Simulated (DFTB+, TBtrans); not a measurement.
# Azulenedithiol between two carbon chains: one junction, five ways to compute it

The conductance of azulenedithiol between two carbon chains at zero bias, for electrons of each energy, on one geometry, by PBE and DZP basis (SIESTA); PBE and SZP basis (SIESTA); DFTB with the mio parameters (DFTB+); GFN1-xTB (DFTB+); GFN2-xTB (DFTB+). SZ, SZP and DZP are atomic-orbital bases of growing size. Both spins are treated alike.

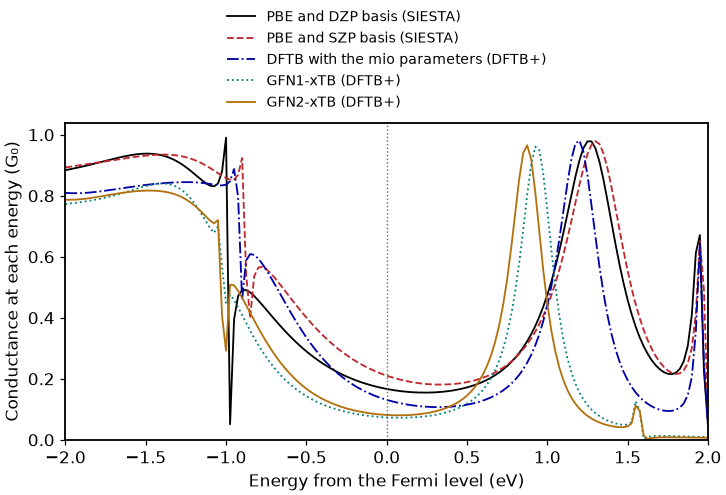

| run | conductance at the Fermi level (G₀ = 2e²/h) |
| --- | --- |
| PBE and DZP basis (SIESTA) | 0.167 |
| PBE and SZP basis (SIESTA) | 0.210 |
| DFTB with the mio parameters (DFTB+) | 0.131 |
| GFN1-xTB (DFTB+) | 0.0732 |
| GFN2-xTB (DFTB+) | 0.0813 |

At the Fermi level the largest conductance, 0.210 G₀ (PBE and SZP basis (SIESTA)), is 2.9 times the smallest, 0.0732 G₀ (GFN1-xTB (DFTB+)). Over the whole window the curves differ from the first one by 0.11, 0.14, 0.29 and 0.31 (root mean square). The largest difference from the first one anywhere in the window is 0.91 G₀. Peaks and dips narrower than the step between energies can be missed or misdrawn.

Wall times in the study that this comes from, which may hold more runs than are used here (H3C13S, 34 atoms, k-mesh 1×1×2, transverse mesh 1×1), on shared hosts:

| program | run | level | basis | hardware | wall time |
| --- | --- | --- | --- | --- | --- |
| TBtrans | transmission | PBE | DZP | 2 MPI ranks of Intel Xeon 6975P-C (Granite Rapids) | 6.5 s |
| TBtrans | transmission | PBE | SZP | 2 MPI ranks of Intel Xeon 6975P-C (Granite Rapids) | 3 s |
| DFTB+ | – | – | – | 2 threads of Intel Xeon 6975P-C (Granite Rapids) | 4.5 s |
| DFTB+ | whole script | GFN1-xTB | – | 2 threads of Intel Xeon 6975P-C (Granite Rapids) | 0.6 s |
| DFTB+ | whole script | GFN2-xTB | – | 2 threads of Intel Xeon 6975P-C (Granite Rapids) | 0.63 s |

Each time is that of one step. Some steps read the files of earlier runs, which need not all be listed here.
